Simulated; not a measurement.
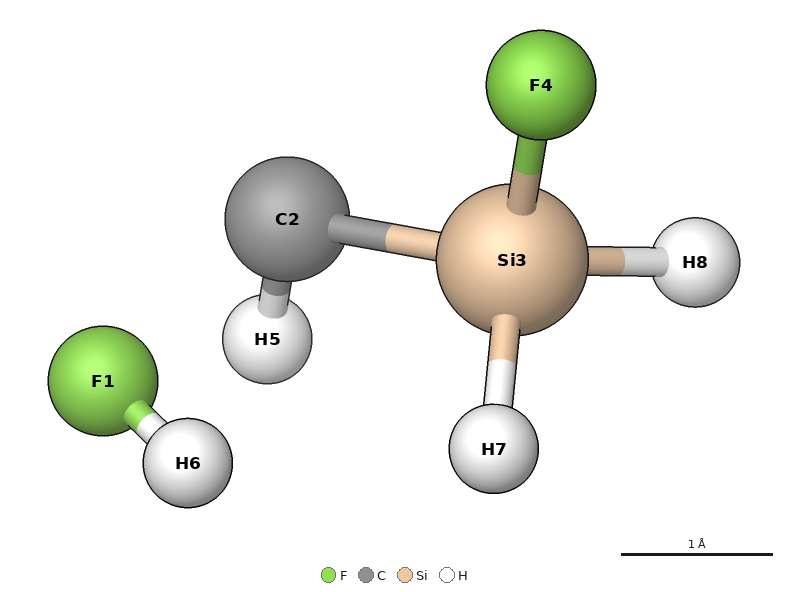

The atoms are numbered. The computed structure is the end point of a PBE0-D4/def2-TZVP optimisation. No frequency run is at hand to confirm it as a minimum.

Give the bond lengths.

```tsv
bond	length (Å)
F1–H6	0.932
C2–Si3	1.846
C2–H5	1.099
Si3–F4	1.597
Si3–H7	1.505
Si3–H8	1.486
```

Time and hardware: the PBE-D4/def2-TZVPP run behind this (8 atoms in its input) took 3.4 s on 2 threads of Arm Neoverse N1. The host was shared, so the time is rough. The program was a development build.
